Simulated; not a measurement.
# CH5ClNSi: vertical energies of changing the electron count

What does it cost to change the electron count of CH5ClNSi? Aim: vertical energies of changing the electron count, for CH5ClNSi, run from a script. SMILES: [CH2][SiH](N)Cl.

Program: an electronic-structure code, driven from Python. Level of theory: B3LYP/def2-SVPD. These are calculated values, not measurements.

### 1 The structure

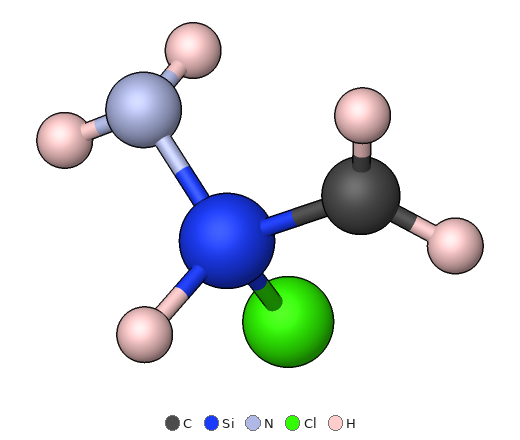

The structure that the script starts from, seen from a chosen angle (carbon dark grey, silicon blue, nitrogen light blue, chlorine green, hydrogen pink).

The script holds or builds the structure itself.

### 2 The script

Contents of ip.py:

```python
from dataclasses import dataclass

import dft as az
from ase import Atoms


@dataclass
class RunConfig:
    basis_set: str = "def2-SVPD"
    functional: str = "B3LYP"


cfg = RunConfig()


def energy(molecule, charge=0, unpaired=0):
    calc = (
        molecule.calculation()
        .basis(gaussian=cfg.basis_set)
        .functional(cfg.functional)
    )
    if charge:
        calc = calc.charge(charge)
    if unpaired:
        calc = calc.spin("collinear", total=unpaired)
    report = calc.run(threads=1, backend="cpu").report
    if report["published_state_doubts"]:
        print("  doubts:", report["published_state_doubts"])
    return report["free_energy_ev"]

atoms = Atoms(["C", "Si", "N", "Cl", "H", "H", "H", "H", "H"], positions=[
    [-0.3834, 1.346, -0.4173],
    [0.4374, -0.1638, -0.2811],
    [0.0853, -0.8318, 1.2218],
    [-0.324, -1.3483, -1.6989],
    [-0.8358, 1.6895, -1.4006],
    [-0.5204, 2.0521, 0.4317],
    [1.9247, -0.0726, -0.4847],
    [0.5839, -1.7379, 1.2668],
    [-0.8793, -0.9796, 1.3451],
])
ch5clnsi = az.Crystal.molecule_from_ase(atoms)

parent = energy(ch5clnsi, 0, 1)
cation = energy(ch5clnsi, 1, 0)
print(f"E(N)   = {parent:.5f} eV")
print(f"E(N-1) = {cation:.5f} eV  (0 unpaired)")
print(f"vertical ionisation energy {cation - parent:.3f} eV")
anion = energy(ch5clnsi, -1, 0)
print(f"E(N+1) = {anion:.5f} eV  (0 unpaired)")
print(f"vertical electron affinity {parent - anion:.3f} eV" + ("" if anion < parent else " (unbound in this basis)"))
print(f"fundamental gap IP - EA = {cation + anion - 2 * parent:.3f} eV")
```

### 3 What the engine is handed

The package turns the script's settings into the engine's input (first run):

```yaml
crystal:
  periodic: [false, false, false]
  atoms:
    - { symbol: C, position_ang: [-0.3834, 1.346, -0.4173] }
    - { symbol: Si, position_ang: [0.4374, -0.1638, -0.2811] }
    - { symbol: "N", position_ang: [0.0853, -0.8318, 1.2218] }
    - { symbol: Cl, position_ang: [-0.324, -1.3483, -1.6989] }
    - { symbol: H, position_ang: [-0.8358, 1.6895, -1.4006] }
    - { symbol: H, position_ang: [-0.5204, 2.0521, 0.4317] }
    - { symbol: H, position_ang: [1.9247, -0.0726, -0.4847] }
    - { symbol: H, position_ang: [0.5839, -1.7379, 1.2668] }
    - { symbol: H, position_ang: [-0.8793, -0.9796, 1.3451] }
basis:
  gaussian:
    orbitals: def2-SVPD
hamiltonian:
  xc: b3lyp
magnetization:
  spin_polarized: true
  initial_magnetization: 1.0
```

### 4 Running it

On the command line:

```sh
> python ip.py
```

What it wrote:

```text
E(N)   = -23002.07602 eV
E(N-1) = -22992.44946 eV  (0 unpaired)
vertical ionisation energy 9.627 eV
E(N+1) = -23003.16374 eV  (0 unpaired)
vertical electron affinity 1.088 eV
fundamental gap IP - EA = 8.539 eV
```

It took 10 s on 1 thread of Intel Xeon 6975P-C (Granite Rapids), shared host; peak memory 0.44 GiB.

### 5 Inputs of later runs

The engine's inputs for the other runs:

Run 2, against run 1:

```diff
@@ -18,3 +18 @@
-magnetization:
-  spin_polarized: true
-  initial_magnetization: 1.0
+total_charge: 1.0
```

Run 3, against run 1:

```diff
@@ -18,3 +18 @@
-magnetization:
-  spin_polarized: true
-  initial_magnetization: 1.0
+total_charge: -1.0
```

### 6 Run by run

One row for each of the 3 runs:

| run | system | unpaired or total moment | energy (eV) | <S²> | SCF cycles | CPU time (s) |
| --- | --- | --- | --- | --- | --- | --- |
| 1 | CH5ClNSi | 1 | -23002.0760 | 0.75 | 18 | 4.4 |
| 2 | CH5ClNSi, charge +1 | not set | -22992.4495 | 0.00 | 27 | 3.2 |
| 3 | CH5ClNSi, charge -1 | not set | -23003.1637 | 0.00 | 16 | 2 |

Totals carry meaning only in balanced differences at one level of theory.

### 7 Results

```
                  quantity     value
vertical ionisation energy  9.627 eV
vertical electron affinity  1.088 eV
             runs compared         3
```

What this shows: The ionisation energy is a difference of two total energies at the neutral geometry. The anion lies below the neutral molecule at this geometry. At this unrelaxed geometry removing an electron costs 9.63 eV and adding one releases 1.09 eV. Reading the output:
- The geometry is a force-field or estimated start, not a minimum of this method, and the basis set is short of its limit. All parts are taken at fixed geometry, without zero-point energy. At an unrelaxed start these energies can be a whole eV from those at the minimum, and a small affinity can change sign.
- The species is open-shell (spin multiplicity 2).
- b3lyp holds the VWN-RPA fit, as in Gaussian; the form of ORCA and Turbomole is b3lyp5.
- The spin of the ions was assumed; an unrestricted or higher-spin state can lie lower by tenths of an eV.
